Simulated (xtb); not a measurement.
# C3H8P2 (SMILES C/C=P\CP) at GFN1-xTB

What is the vertical singlet–triplet gap of C3H8P2 at GFN1-xTB? 

The results are computed with xtb 6.7.1.

7 further runs of the same task are left out: 7 set aside as unsound or not needed.

### 1 Starting point

The species is C3H8P2 (13 atoms), meant as a singlet with charge 0. SMILES: `C/C=P\CP`. The coordinates come from a GFN2-xTB relaxation. This is one conformer, not always the lowest.

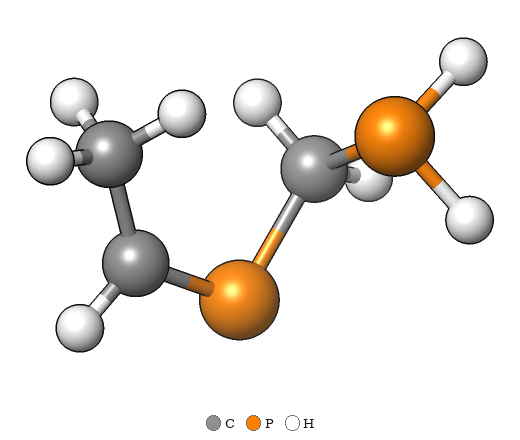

Viewed from a chosen angle; carbon grey, phosphorus orange, hydrogen white.

### 2 Energy and forces at GFN1-xTB

The input, coord:

```
$coord angs
    -1.8048100    -0.1613600     0.1487200  C
    -0.9568600    -0.3521200     1.3583800  C
     0.7018800    -0.5400200     1.4639600  P
     1.2355100    -0.4499700    -0.3273000  C
     1.2187900     1.3222000    -0.9153700  P
    -1.3514900     0.5565300    -0.5390200  H
    -1.9239200    -1.1038000    -0.3922200  H
    -2.7939100     0.1957700     0.4267200  H
    -1.4801500    -0.3961700     2.3058800  H
     2.2472800    -0.8542300    -0.4075300  H
     0.5663800    -1.0413700    -0.9565000  H
     2.0364400     1.1005900    -2.0258900  H
     2.3048500     1.7239700    -0.1398300  H
$end
```

On the command line:

```sh
xtb coord --json --grad --gfn 1 | tee coord.out
```

The log of the run, shortened:

```text
* xtb version 6.7.1
[...]
          :  # basis functions                  48          :
[...]
          :  # electrons                        30          :
[...]
          :  Hamiltonian                  GFN1-xTB          :
[...]
          :  net charge                          0          :
          :  unpaired electrons                  0          :
[...]
   *** convergence criteria satisfied after 12 iterations ***
[...]
         ::                     SUMMARY                     ::
         :::::::::::::::::::::::::::::::::::::::::::::::::::::
         :: total energy             -15.863467609072 Eh    ::
         :: gradient norm              0.019241991792 Eh/a0 ::
         :: HOMO-LUMO gap              3.239003915148 eV    ::
         ::.................................................::
         :: SCC energy               -16.037428103128 Eh    ::
         :: -> electrostatic           0.000703601158 Eh    ::
         :: repulsion energy           0.179742898654 Eh    ::
         :: dispersion energy         -0.005782404598 Eh    ::
         :: halogen bond corr.         0.000000000000 Eh    ::
         :: add. restraining           0.000000000000 Eh    ::
         :: total charge               0.000000000000 e     ::
         :::::::::::::::::::::::::::::::::::::::::::::::::::::
[...]
        15        2.0000           -0.3964522             -10.7880 (HOMO)
        16                         -0.2774210              -7.5490 (LUMO)
[...]
     #   Z sym  total        # sym  WBO       # sym  WBO       # sym  WBO
 ---------------------------------------------------------------------------
     1   6 C    3.998 --     2 C    1.030     8 H    0.983     7 H    0.967
                             6 H    0.966
     2   6 C    3.986 --     3 P    1.924     1 C    1.030     9 H    0.963
     3  15 P    3.140 --     2 C    1.924     4 C    1.016
     4   6 C    3.995 --     3 P    1.016     5 P    1.004    10 H    0.965
                            11 H    0.959
     5  15 P    3.127 --     4 C    1.004    13 H    0.986    12 H    0.984
     6   1 H    1.023 --     1 C    0.966
     7   1 H    1.008 --     1 C    0.967
     8   1 H    1.008 --     1 C    0.983
     9   1 H    1.007 --     2 C    0.963
    10   1 H    1.009 --     4 C    0.965
    11   1 H    1.005 --     4 C    0.959
[...]
          | TOTAL ENERGY              -15.863467609072 Eh   |
          | GRADIENT NORM               0.019241991792 Eh/α |
          | HOMO-LUMO GAP               3.239003915148 eV   |
           -------------------------------------------------
[...]
```

Standard error:

```text
normal termination of xtb
```

Run time: 0.033 s. Hardware: 1 thread of Intel Xeon 6975P-C (Granite Rapids), shared host.

### 3 The triplet

The input, in.coord:

```
$coord angs
    -1.8048100    -0.1613600     0.1487200  C
    -0.9568600    -0.3521200     1.3583800  C
     0.7018800    -0.5400200     1.4639600  P
     1.2355100    -0.4499700    -0.3273000  C
     1.2187900     1.3222000    -0.9153700  P
    -1.3514900     0.5565300    -0.5390200  H
    -1.9239200    -1.1038000    -0.3922200  H
    -2.7939100     0.1957700     0.4267200  H
    -1.4801500    -0.3961700     2.3058800  H
     2.2472800    -0.8542300    -0.4075300  H
     0.5663800    -1.0413700    -0.9565000  H
     2.0364400     1.1005900    -2.0258900  H
     2.3048500     1.7239700    -0.1398300  H
$end
```

On the command line:

```sh
xtb in.coord --json --gfn 1 -u 2 --grad -P 1 > in.out
```

The log of the run, shortened:

```text
* xtb version 6.7.1
[...]
          :  # basis functions                  48          :
[...]
          :  # electrons                        30          :
[...]
          :  Hamiltonian                  GFN1-xTB          :
[...]
          :  net charge                          0          :
          :  unpaired electrons                  2          :
[...]
   *** convergence criteria satisfied after 11 iterations ***
[...]
         ::                     SUMMARY                     ::
         :::::::::::::::::::::::::::::::::::::::::::::::::::::
         :: total energy             -15.742303137191 Eh    ::
         :: gradient norm              0.151518980786 Eh/a0 ::
         :: HOMO-LUMO gap              1.956131947273 eV    ::
         ::.................................................::
         :: SCC energy               -15.916263631247 Eh    ::
         :: -> electrostatic           0.000792772005 Eh    ::
         :: repulsion energy           0.179742898654 Eh    ::
         :: dispersion energy         -0.005782404598 Eh    ::
         :: halogen bond corr.         0.000000000000 Eh    ::
         :: add. restraining           0.000000000000 Eh    ::
         :: total charge               0.000000000224 e     ::
         :::::::::::::::::::::::::::::::::::::::::::::::::::::
[...]
        16        1.0000           -0.2669662              -7.2645 (HOMO)
        17                         -0.1950797              -5.3084 (LUMO)
[...]
          | TOTAL ENERGY              -15.742303137191 Eh   |
          | GRADIENT NORM               0.151518980786 Eh/α |
          | HOMO-LUMO GAP               1.956131947273 eV   |
           -------------------------------------------------
[...]
```

Standard error:

```text
normal termination of xtb
```

Wall time 0.037 s (1 thread of Intel Xeon 6975P-C (Granite Rapids), shared host).

### 4 What came out

Level: GFN1-xTB.

| quantity | value |
| --- | --- |
| singlet: total energy | -15.86347 Eh |
| singlet: dipole moment | 1.41 D |
| singlet: HOMO energy | -10.79 eV |
| singlet: LUMO energy | -7.55 eV |
| singlet: HOMO–LUMO gap | 3.24 eV |
| singlet: dispersion energy | -15.18 kJ/mol |
| singlet: largest force on an atom | 0.648 eV/Å |
| triplet: total energy | -15.74230 Eh |
| triplet: dipole moment | 1.75 D |
| triplet: HOMO energy (partly filled) | -7.26 eV |
| triplet: LUMO energy | -5.31 eV |
| triplet: dispersion energy | -15.18 kJ/mol |
| triplet: largest force on an atom | 5.774 eV/Å |
| vertical energy of the triplet above the singlet | 3.297 eV |

In words: The method runs without spin polarisation, so open shells lack the exchange term that lowers high spin: such gaps come out too high and can have the wrong sign. The largest force (singlet) is 0.65 eV/Å: the shape isn't a stationary point for this species at this level. At this shape the triplet lies 3.30 eV (318 kJ/mol) above the singlet.
